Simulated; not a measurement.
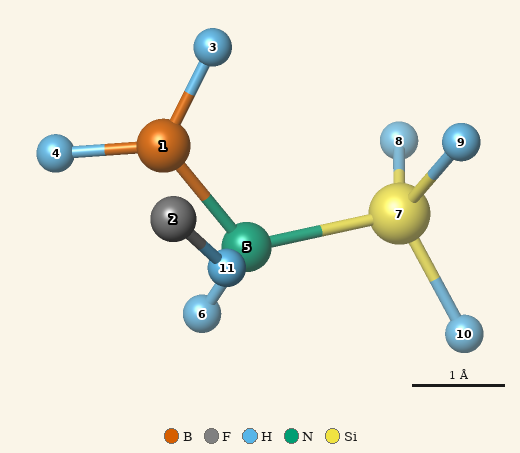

Fig. 1: The structure as given in the input (ball-and-stick view, seen at a tilt; atoms are numbered from 1 in the order of the input).

## Molecular dynamics of BSiNH$_{7}$F (part 1 of 5)

- system: BSiNH$_{7}$F
- method: RKS PBE-D4/cc-pVDZ

It belongs to a series of runs on one base structure; here: dynamics from the highest image of the converged band. Figures and captions count atoms from 1; the log counts them from 0 in places.

The input:
```yaml
crystal:
  periodic: [false, false, false]
  atoms:
    - { symbol: B, position_ang: [0.156925, -0.569248, -0.048745] }
    - { symbol: F, position_ang: [-0.656814, 0.686712, 0.979588] }
    - { symbol: H, position_ang: [1.298241, -0.16267, -0.124485] }
    - { symbol: H, position_ang: [-0.557037, -0.651569, -1.025839] }
    - { symbol: "N", position_ang: [-0.112929, -1.56179, 1.072709] }
    - { symbol: H, position_ang: [-0.897204, -2.201793, 0.894621] }
    - { symbol: Si, position_ang: [1.23763, -2.276856, 2.016494] }
    - { symbol: H, position_ang: [2.058351, -3.229692, 1.183662] }
    - { symbol: H, position_ang: [2.092569, -1.137994, 2.49459] }
    - { symbol: H, position_ang: [0.644409, -3.027799, 3.182356] }
    - { symbol: H, position_ang: [-0.630838, -0.2582, 1.482651] }
basis:
  gaussian: { orbitals: cc-pVDZ }
hamiltonian:
  xc: pbe
  dispersion: d4
md:
  timestep: 0.5
  n_steps: 200
  ensemble: nve
  temperature: 300.0
  initial_velocities: maxwell_boltzmann
  seed: 2688
```

Run on 2 threads of Arm Neoverse V2, 24 GiB of memory available, shared host.

Run as:
```bash
dft run input.yaml --threads 2 --pin off --max-ram 3072MiB --backend cpu --events-out ev --progress --plain --runs-dir out
```

The program's output:
```
Engine: dft, aarch64-unknown-linux-gnu
Functional definition: PBE
  parameter kappa = 0.804
  parameter beta = 0.06672455060314922
  exchange = pbe_x(kappa = kappa, mu = beta*pi^2/3)
  correlation = pbe_c(beta = beta)
1132 factors; their error is unknown
mean field evaluation 1: about -12859.0464 eV, gradient 5.5e1 eV
mean field evaluation 2: about -12842.0549 eV, gradient 9.8e1 eV
mean field evaluation 4: about -12865.4262 eV, gradient 9.2e0 eV
mean field evaluation 8: about -12865.5223 eV, gradient 1.9e-1 eV
mean field evaluation 16: about -12865.5224 eV, gradient 1.9e-5 eV
mean field -12865.52236542 eV, -472.7992263651 hartree, gradient 1.9e-5 eV, S^2 0.000000; 0 other end points of the search recorded, 0 dependent functions left out
the calculation of the forces begins
reference -12865.52240323 eV, -472.7992277544 hartree; 21, 21 occupied and 74, 74 virtual orbitals, 1132 factors
md step     0: t =     0.00 fs  T =   300.0 K  F+E_penalty+E_count = -12865.70924739 eV  E_kin = 0.349002 eV  conserved = -12865.36024539 eV  (26 SCF iters)
these checks for a lower state are left out or cut short: starts, cluster_reference, orbital_swaps, neighbouring_geometries, increment
1132 factors; their error is unknown
mean field -12865.51334806 eV, -472.7988949832 hartree, gradient 1.1e-5 eV, S^2 0.000000; 0 other end points of the search recorded, 0 dependent functions left out
the calculation of the forces begins
reference -12865.51338588 eV, -472.7988963728 hartree; 21, 21 occupied and 74, 74 virtual orbitals, 1132 factors
md step     1: t =     0.50 fs  T =   292.4 K  F+E_penalty+E_count = -12865.70031215 eV  E_kin = 0.340143 eV  conserved = -12865.36016874 eV  (31 SCF iters, 3 dispersion substeps)
[... from here on the SCF iterations and repeated set-up lines of each step are left out, up to the last step ...]
md step     2: t =     1.00 fs  T =   271.3 K  F+E_penalty+E_count = -12865.67552429 eV  E_kin = 0.315637 eV  conserved = -12865.35988742 eV  (31 SCF iters, 3 dispersion substeps)
md step     3: t =     1.50 fs  T =   240.7 K  F+E_penalty+E_count = -12865.63946294 eV  E_kin = 0.280000 eV  conserved = -12865.35946336 eV  (31 SCF iters, 3 dispersion substeps)
md step     4: t =     2.00 fs  T =   206.2 K  F+E_penalty+E_count = -12865.59892267 eV  E_kin = 0.239928 eV  conserved = -12865.35899491 eV  (31 SCF iters, 3 dispersion substeps)
md step     5: t =     2.50 fs  T =   174.3 K  F+E_penalty+E_count = -12865.56134382 eV  E_kin = 0.202747 eV  conserved = -12865.35859723 eV  (31 SCF iters, 3 dispersion substeps)
md step     6: t =     3.00 fs  T =   150.1 K  F+E_penalty+E_count = -12865.53300695 eV  E_kin = 0.174636 eV  conserved = -12865.35837143 eV  (31 SCF iters, 3 dispersion substeps)
md step     7: t =     3.50 fs  T =   136.8 K  F+E_penalty+E_count = -12865.51746970 eV  E_kin = 0.159098 eV  conserved = -12865.35837132 eV  (31 SCF iters, 3 dispersion substeps)
md step     8: t =     4.00 fs  T =   134.2 K  F+E_penalty+E_count = -12865.51475074 eV  E_kin = 0.156169 eV  conserved = -12865.35858126 eV  (31 SCF iters, 3 dispersion substeps)
md step     9: t =     4.50 fs  T =   139.8 K  F+E_penalty+E_count = -12865.52158186 eV  E_kin = 0.162662 eV  conserved = -12865.35891972 eV  (31 SCF iters, 3 dispersion substeps)
md step    10: t =     5.00 fs  T =   149.1 K  F+E_penalty+E_count = -12865.53266974 eV  E_kin = 0.173401 eV  conserved = -12865.35926829 eV  (31 SCF iters, 3 dispersion substeps)
md step    11: t =     5.50 fs  T =   157.3 K  F+E_penalty+E_count = -12865.54251473 eV  E_kin = 0.182997 eV  conserved = -12865.35951740 eV  (31 SCF iters, 3 dispersion substeps)
md step    12: t =     6.00 fs  T =   161.2 K  F+E_penalty+E_count = -12865.54709839 eV  E_kin = 0.187492 eV  conserved = -12865.35960687 eV  (31 SCF iters, 3 dispersion substeps)
md step    13: t =     6.50 fs  T =   159.3 K  F+E_penalty+E_count = -12865.54481540 eV  E_kin = 0.185270 eV  conserved = -12865.35954542 eV  (31 SCF iters, 3 dispersion substeps)
md step    14: t =     7.00 fs  T =   152.1 K  F+E_penalty+E_count = -12865.53636718 eV  E_kin = 0.176972 eV  conserved = -12865.35939485 eV  (31 SCF iters, 3 dispersion substeps)
md step    15: t =     7.50 fs  T =   141.5 K  F+E_penalty+E_count = -12865.52384879 eV  E_kin = 0.164620 eV  conserved = -12865.35922869 eV  (29 SCF iters, 3 dispersion substeps)
md step    16: t =     8.00 fs  T =   129.4 K  F+E_penalty+E_count = -12865.50965048 eV  E_kin = 0.150560 eV  conserved = -12865.35909039 eV  (30 SCF iters, 3 dispersion substeps)
md step    17: t =     8.50 fs  T =   117.6 K  F+E_penalty+E_count = -12865.49579330 eV  E_kin = 0.136814 eV  conserved = -12865.35897969 eV  (27 SCF iters, 3 dispersion substeps)
md step    18: t =     9.00 fs  T =   107.5 K  F+E_penalty+E_count = -12865.48390412 eV  E_kin = 0.125031 eV  conserved = -12865.35887314 eV  (30 SCF iters, 3 dispersion substeps)
md step    19: t =     9.50 fs  T =   100.4 K  F+E_penalty+E_count = -12865.47554938 eV  E_kin = 0.116795 eV  conserved = -12865.35875451 eV  (30 SCF iters, 3 dispersion substeps)
md step    20: t =    10.00 fs  T =    97.9 K  F+E_penalty+E_count = -12865.47248234 eV  E_kin = 0.113853 eV  conserved = -12865.35862939 eV  (29 SCF iters, 3 dispersion substeps)
md step    21: t =    10.50 fs  T =   101.5 K  F+E_penalty+E_count = -12865.47655829 eV  E_kin = 0.118035 eV  conserved = -12865.35852371 eV  (29 SCF iters, 3 dispersion substeps)
md step    22: t =    11.00 fs  T =   112.5 K  F+E_penalty+E_count = -12865.48935564 eV  E_kin = 0.130888 eV  conserved = -12865.35846718 eV  (30 SCF iters, 3 dispersion substeps)
md step    23: t =    11.50 fs  T =   131.7 K  F+E_penalty+E_count = -12865.51171997 eV  E_kin = 0.153238 eV  conserved = -12865.35848185 eV  (30 SCF iters, 3 dispersion substeps)
md step    24: t =    12.00 fs  T =   158.9 K  F+E_penalty+E_count = -12865.54342177 eV  E_kin = 0.184846 eV  conserved = -12865.35857575 eV  (30 SCF iters, 3 dispersion substeps)
md step    25: t =    12.50 fs  T =   192.8 K  F+E_penalty+E_count = -12865.58303133 eV  E_kin = 0.224289 eV  conserved = -12865.35874265 eV  (30 SCF iters, 3 dispersion substeps)
md step    26: t =    13.00 fs  T =   231.3 K  F+E_penalty+E_count = -12865.62802603 eV  E_kin = 0.269062 eV  conserved = -12865.35896437 eV  (30 SCF iters, 3 dispersion substeps)
md step    27: t =    13.50 fs  T =   271.5 K  F+E_penalty+E_count = -12865.67509784 eV  E_kin = 0.315884 eV  conserved = -12865.35921415 eV  (30 SCF iters, 3 dispersion substeps)
md step    28: t =    14.00 fs  T =   310.4 K  F+E_penalty+E_count = -12865.72060607 eV  E_kin = 0.361145 eV  conserved = -12865.35946100 eV  (30 SCF iters, 3 dispersion substeps)
md step    29: t =    14.50 fs  T =   345.1 K  F+E_penalty+E_count = -12865.76110238 eV  E_kin = 0.401428 eV  conserved = -12865.35967442 eV  (30 SCF iters, 3 dispersion substeps)
md step    30: t =    15.00 fs  T =   373.1 K  F+E_penalty+E_count = -12865.79384481 eV  E_kin = 0.434016 eV  conserved = -12865.35982850 eV  (30 SCF iters, 3 dispersion substeps)
md step    31: t =    15.50 fs  T =   393.1 K  F+E_penalty+E_count = -12865.81723019 eV  E_kin = 0.457329 eV  conserved = -12865.35990114 eV  (30 SCF iters, 3 dispersion substeps)
md step    32: t =    16.00 fs  T =   405.1 K  F+E_penalty+E_count = -12865.83113733 eV  E_kin = 0.471270 eV  conserved = -12865.35986763 eV  (30 SCF iters, 3 dispersion substeps)
md step    33: t =    16.50 fs  T =   410.5 K  F+E_penalty+E_count = -12865.83725161 eV  E_kin = 0.477554 eV  conserved = -12865.35969765 eV  (30 SCF iters, 3 dispersion substeps)
md step    34: t =    17.00 fs  T =   412.6 K  F+E_penalty+E_count = -12865.83939327 eV  E_kin = 0.480020 eV  conserved = -12865.35937301 eV  (30 SCF iters, 3 dispersion substeps)
md step    35: t =    17.50 fs  T =   416.6 K  F+E_penalty+E_count = -12865.84355197 eV  E_kin = 0.484606 eV  conserved = -12865.35894555 eV  (30 SCF iters, 3 dispersion substeps)
md step    36: t =    18.00 fs  T =   428.3 K  F+E_penalty+E_count = -12865.85685285 eV  E_kin = 0.498265 eV  conserved = -12865.35858783 eV  (27 SCF iters, 3 dispersion substeps)
md step    37: t =    18.50 fs  T =   452.4 K  F+E_penalty+E_count = -12865.88486525 eV  E_kin = 0.526326 eV  conserved = -12865.35853946 eV  (30 SCF iters, 3 dispersion substeps)
md step    38: t =    19.00 fs  T =   489.3 K  F+E_penalty+E_count = -12865.92816278 eV  E_kin = 0.569241 eV  conserved = -12865.35892215 eV  (30 SCF iters, 3 dispersion substeps)
md step    39: t =    19.50 fs  T =   533.9 K  F+E_penalty+E_count = -12865.98072848 eV  E_kin = 0.621132 eV  conserved = -12865.35959646 eV  (30 SCF iters, 3 dispersion substeps)
md step    40: t =    20.00 fs  T =   577.5 K  F+E_penalty+E_count = -12866.03212294 eV  E_kin = 0.671883 eV  conserved = -12865.36024023 eV  (30 SCF iters, 3 dispersion substeps)
md step    41: t =    20.50 fs  T =   611.8 K  F+E_penalty+E_count = -12866.07226309 eV  E_kin = 0.711684 eV  conserved = -12865.36057864 eV  (30 SCF iters, 3 dispersion substeps)
md step    42: t =    21.00 fs  T =   631.8 K  F+E_penalty+E_count = -12866.09557980 eV  E_kin = 0.735048 eV  conserved = -12865.36053215 eV  (30 SCF iters, 3 dispersion substeps)
md step    43: t =    21.50 fs  T =   638.0 K  F+E_penalty+E_count = -12866.10236704 eV  E_kin = 0.742173 eV  conserved = -12865.36019371 eV  (30 SCF iters, 3 dispersion substeps)
md step    44: t =    22.00 fs  T =   634.2 K  F+E_penalty+E_count = -12866.09751247 eV  E_kin = 0.737786 eV  conserved = -12865.35972685 eV  (30 SCF iters, 3 dispersion substeps)
md step    45: t =    22.50 fs  T =   626.5 K  F+E_penalty+E_count = -12866.08806408 eV  E_kin = 0.728785 eV  conserved = -12865.35927952 eV  (30 SCF iters, 3 dispersion substeps)
md step    46: t =    23.00 fs  T =   620.6 K  F+E_penalty+E_count = -12866.08093177 eV  E_kin = 0.721983 eV  conserved = -12865.35894845 eV  (30 SCF iters, 3 dispersion substeps)
md step    47: t =    23.50 fs  T =   621.1 K  F+E_penalty+E_count = -12866.08132394 eV  E_kin = 0.722545 eV  conserved = -12865.35877902 eV  (30 SCF iters, 3 dispersion substeps)
md step    48: t =    24.00 fs  T =   630.3 K  F+E_penalty+E_count = -12866.09197869 eV  E_kin = 0.733200 eV  conserved = -12865.35877858 eV  (30 SCF iters, 3 dispersion substeps)
md step    49: t =    24.50 fs  T =   648.2 K  F+E_penalty+E_count = -12866.11300067 eV  E_kin = 0.754065 eV  conserved = -12865.35893557 eV  (29 SCF iters, 3 dispersion substeps)
md step    50: t =    25.00 fs  T =   672.9 K  F+E_penalty+E_count = -12866.14203492 eV  E_kin = 0.782801 eV  conserved = -12865.35923379 eV  (29 SCF iters, 3 dispersion substeps)
md step    51: t =    25.50 fs  T =   700.5 K  F+E_penalty+E_count = -12866.17455557 eV  E_kin = 0.814898 eV  conserved = -12865.35965731 eV  (29 SCF iters, 3 dispersion substeps)
md step    52: t =    26.00 fs  T =   725.5 K  F+E_penalty+E_count = -12866.20421213 eV  E_kin = 0.844040 eV  conserved = -12865.36017196 eV  (28 SCF iters, 3 dispersion substeps)
md step    53: t =    26.50 fs  T =   741.7 K  F+E_penalty+E_count = -12866.22352564 eV  E_kin = 0.862847 eV  conserved = -12865.36067836 eV  (27 SCF iters, 3 dispersion substeps)
md step    54: t =    27.00 fs  T =   743.2 K  F+E_penalty+E_count = -12866.22559510 eV  E_kin = 0.864626 eV  conserved = -12865.36096932 eV  (27 SCF iters, 3 dispersion substeps)
md step    55: t =    27.50 fs  T =   727.7 K  F+E_penalty+E_count = -12866.20729539 eV  E_kin = 0.846511 eV  conserved = -12865.36078416 eV  (26 SCF iters, 3 dispersion substeps)
md step    56: t =    28.00 fs  T =   698.8 K  F+E_penalty+E_count = -12866.17296699 eV  E_kin = 0.812938 eV  conserved = -12865.36002894 eV  (27 SCF iters, 3 dispersion substeps)
md step    57: t =    28.50 fs  T =   667.2 K  F+E_penalty+E_count = -12866.13528153 eV  E_kin = 0.776239 eV  conserved = -12865.35904301 eV  (27 SCF iters, 3 dispersion substeps)
md step    58: t =    29.00 fs  T =   645.8 K  F+E_penalty+E_count = -12866.10978347 eV  E_kin = 0.751271 eV  conserved = -12865.35851210 eV  (27 SCF iters, 3 dispersion substeps)
md step    59: t =    29.50 fs  T =   641.2 K  F+E_penalty+E_count = -12866.10481370 eV  E_kin = 0.745933 eV  conserved = -12865.35888114 eV  (27 SCF iters, 3 dispersion substeps)
md step    60: t =    30.00 fs  T =   649.2 K  F+E_penalty+E_count = -12866.11516294 eV  E_kin = 0.755281 eV  conserved = -12865.35988219 eV  (27 SCF iters, 3 dispersion substeps)
md step    61: t =    30.50 fs  T =   657.7 K  F+E_penalty+E_count = -12866.12591207 eV  E_kin = 0.765106 eV  conserved = -12865.36080655 eV  (27 SCF iters, 3 dispersion substeps)
md step    62: t =    31.00 fs  T =   654.7 K  F+E_penalty+E_count = -12866.12275387 eV  E_kin = 0.761610 eV  conserved = -12865.36114414 eV  (28 SCF iters, 3 dispersion substeps)
md step    63: t =    31.50 fs  T =   635.2 K  F+E_penalty+E_count = -12866.09985052 eV  E_kin = 0.739004 eV  conserved = -12865.36084622 eV  (28 SCF iters, 3 dispersion substeps)
md step    64: t =    32.00 fs  T =   602.5 K  F+E_penalty+E_count = -12866.06106127 eV  E_kin = 0.700907 eV  conserved = -12865.36015404 eV  (29 SCF iters, 3 dispersion substeps)
md step    65: t =    32.50 fs  T =   565.0 K  F+E_penalty+E_count = -12866.01660543 eV  E_kin = 0.657252 eV  conserved = -12865.35935378 eV  (29 SCF iters, 3 dispersion substeps)
md step    66: t =    33.00 fs  T =   533.0 K  F+E_penalty+E_count = -12865.97871404 eV  E_kin = 0.620057 eV  conserved = -12865.35865748 eV  (29 SCF iters, 3 dispersion substeps)
md step    67: t =    33.50 fs  T =   515.8 K  F+E_penalty+E_count = -12865.95822141 eV  E_kin = 0.600032 eV  conserved = -12865.35818966 eV  (29 SCF iters, 3 dispersion substeps)
md step    68: t =    34.00 fs  T =   519.6 K  F+E_penalty+E_count = -12865.96247227 eV  E_kin = 0.604464 eV  conserved = -12865.35800870 eV  (29 SCF iters, 3 dispersion substeps)
md step    69: t =    34.50 fs  T =   546.8 K  F+E_penalty+E_count = -12865.99428929 eV  E_kin = 0.636159 eV  conserved = -12865.35813068 eV  (29 SCF iters, 3 dispersion substeps)
md step    70: t =    35.00 fs  T =   595.8 K  F+E_penalty+E_count = -12866.05166205 eV  E_kin = 0.693118 eV  conserved = -12865.35854424 eV  (29 SCF iters, 3 dispersion substeps)
md step    71: t =    35.50 fs  T =   660.8 K  F+E_penalty+E_count = -12866.12792370 eV  E_kin = 0.768709 eV  conserved = -12865.35921492 eV  (29 SCF iters, 3 dispersion substeps)
md step    72: t =    36.00 fs  T =   732.6 K  F+E_penalty+E_count = -12866.21237936 eV  E_kin = 0.852315 eV  conserved = -12865.36006386 eV  (29 SCF iters, 3 dispersion substeps)
md step    73: t =    36.50 fs  T =   800.1 K  F+E_penalty+E_count = -12866.29169841 eV  E_kin = 0.930774 eV  conserved = -12865.36092469 eV  (29 SCF iters, 3 dispersion substeps)
md step    74: t =    37.00 fs  T =   852.0 K  F+E_penalty+E_count = -12866.35266106 eV  E_kin = 0.991145 eV  conserved = -12865.36151625 eV  (26 SCF iters, 3 dispersion substeps)
md step    75: t =    37.50 fs  T =   881.1 K  F+E_penalty+E_count = -12866.38651587 eV  E_kin = 1.025000 eV  conserved = -12865.36151609 eV  (29 SCF iters, 3 dispersion substeps)
md step    76: t =    38.00 fs  T =   887.8 K  F+E_penalty+E_count = -12866.39363896 eV  E_kin = 1.032834 eV  conserved = -12865.36080460 eV  (29 SCF iters, 3 dispersion substeps)
md step    77: t =    38.50 fs  T =   881.2 K  F+E_penalty+E_count = -12866.38487450 eV  E_kin = 1.025135 eV  conserved = -12865.35973987 eV  (29 SCF iters, 3 dispersion substeps)
md step    78: t =    39.00 fs  T =   874.1 K  F+E_penalty+E_count = -12866.37592043 eV  E_kin = 1.016859 eV  conserved = -12865.35906134 eV  (29 SCF iters, 3 dispersion substeps)
md step    79: t =    39.50 fs  T =   874.5 K  F+E_penalty+E_count = -12866.37658940 eV  E_kin = 1.017322 eV  conserved = -12865.35926759 eV  (29 SCF iters, 3 dispersion substeps)
md step    80: t =    40.00 fs  T =   879.9 K  F+E_penalty+E_count = -12866.38373445 eV  E_kin = 1.023624 eV  conserved = -12865.36011037 eV  (29 SCF iters, 3 dispersion substeps)
md step    81: t =    40.50 fs  T =   880.1 K  F+E_penalty+E_count = -12866.38470198 eV  E_kin = 1.023820 eV  conserved = -12865.36088173 eV  (29 SCF iters, 3 dispersion substeps)
md step    82: t =    41.00 fs  T =   865.1 K  F+E_penalty+E_count = -12866.36747909 eV  E_kin = 1.006393 eV  conserved = -12865.36108581 eV  (30 SCF iters, 3 dispersion substeps)
md step    83: t =    41.50 fs  T =   831.7 K  F+E_penalty+E_count = -12866.32822660 eV  E_kin = 0.967520 eV  conserved = -12865.36070638 eV  (30 SCF iters, 3 dispersion substeps)
md step    84: t =    42.00 fs  T =   783.9 K  F+E_penalty+E_count = -12866.27200095 eV  E_kin = 0.911992 eV  conserved = -12865.36000942 eV  (30 SCF iters, 3 dispersion substeps)
md step    85: t =    42.50 fs  T =   730.4 K  F+E_penalty+E_count = -12866.20904261 eV  E_kin = 0.849760 eV  conserved = -12865.35928229 eV  (29 SCF iters, 3 dispersion substeps)
md step    86: t =    43.00 fs  T =   680.5 K  F+E_penalty+E_count = -12866.15041665 eV  E_kin = 0.791703 eV  conserved = -12865.35871353 eV  (30 SCF iters, 3 dispersion substeps)
md step    87: t =    43.50 fs  T =   641.7 K  F+E_penalty+E_count = -12866.10495439 eV  E_kin = 0.746561 eV  conserved = -12865.35839299 eV  (30 SCF iters, 3 dispersion substeps)
md step    88: t =    44.00 fs  T =   618.3 K  F+E_penalty+E_count = -12866.07767472 eV  E_kin = 0.719323 eV  conserved = -12865.35835136 eV  (30 SCF iters, 3 dispersion substeps)
md step    89: t =    44.50 fs  T =   610.8 K  F+E_penalty+E_count = -12866.06919941 eV  E_kin = 0.710612 eV  conserved = -12865.35858766 eV  (30 SCF iters, 3 dispersion substeps)
md step    90: t =    45.00 fs  T =   616.0 K  F+E_penalty+E_count = -12866.07573814 eV  E_kin = 0.716657 eV  conserved = -12865.35908124 eV  (30 SCF iters, 3 dispersion substeps)
md step    91: t =    45.50 fs  T =   627.3 K  F+E_penalty+E_count = -12866.08948870 eV  E_kin = 0.729710 eV  conserved = -12865.35977920 eV  (31 SCF iters, 3 dispersion substeps)
md step    92: t =    46.00 fs  T =   635.3 K  F+E_penalty+E_count = -12866.09964630 eV  E_kin = 0.739087 eV  conserved = -12865.36055947 eV  (27 SCF iters, 3 dispersion substeps)
md step    93: t =    46.50 fs  T =   630.4 K  F+E_penalty+E_count = -12866.09454193 eV  E_kin = 0.733355 eV  conserved = -12865.36118669 eV  (31 SCF iters, 3 dispersion substeps)
md step    94: t =    47.00 fs  T =   605.3 K  F+E_penalty+E_count = -12866.06547766 eV  E_kin = 0.704164 eV  conserved = -12865.36131378 eV  (30 SCF iters, 3 dispersion substeps)
md step    95: t =    47.50 fs  T =   559.9 K  F+E_penalty+E_count = -12866.01199080 eV  E_kin = 0.651355 eV  conserved = -12865.36063553 eV  (29 SCF iters, 3 dispersion substeps)
md step    96: t =    48.00 fs  T =   504.4 K  F+E_penalty+E_count = -12865.94598652 eV  E_kin = 0.586752 eV  conserved = -12865.35923414 eV  (30 SCF iters, 3 dispersion substeps)
md step    97: t =    48.50 fs  T =   457.2 K  F+E_penalty+E_count = -12865.88975244 eV  E_kin = 0.531930 eV  conserved = -12865.35782293 eV  (30 SCF iters, 3 dispersion substeps)
md step    98: t =    49.00 fs  T =   436.3 K  F+E_penalty+E_count = -12865.86494160 eV  E_kin = 0.507579 eV  conserved = -12865.35736245 eV  (29 SCF iters, 3 dispersion substeps)
md step    99: t =    49.50 fs  T =   447.3 K  F+E_penalty+E_count = -12865.87856936 eV  E_kin = 0.520403 eV  conserved = -12865.35816594 eV  (29 SCF iters, 3 dispersion substeps)
md step   100: t =    50.00 fs  T =   480.5 K  F+E_penalty+E_count = -12865.91851191 eV  E_kin = 0.558932 eV  conserved = -12865.35957971 eV  (30 SCF iters, 3 dispersion substeps)
md step   101: t =    50.50 fs  T =   517.6 K  F+E_penalty+E_count = -12865.96285330 eV  E_kin = 0.602169 eV  conserved = -12865.36068477 eV  (30 SCF iters, 3 dispersion substeps)
md step   102: t =    51.00 fs  T =   543.7 K  F+E_penalty+E_count = -12865.99351738 eV  E_kin = 0.632469 eV  conserved = -12865.36104849 eV  (29 SCF iters, 3 dispersion substeps)
md step   103: t =    51.50 fs  T =   552.3 K  F+E_penalty+E_count = -12866.00335188 eV  E_kin = 0.642568 eV  conserved = -12865.36078360 eV  (29 SCF iters, 3 dispersion substeps)
```

Run time: the PBE-D4/cc-pVDZ dynamics run behind this (11 atoms in its input) took 4.6 min on 2 threads of Arm Neoverse V2. The machine was shared, and the program was a development build.
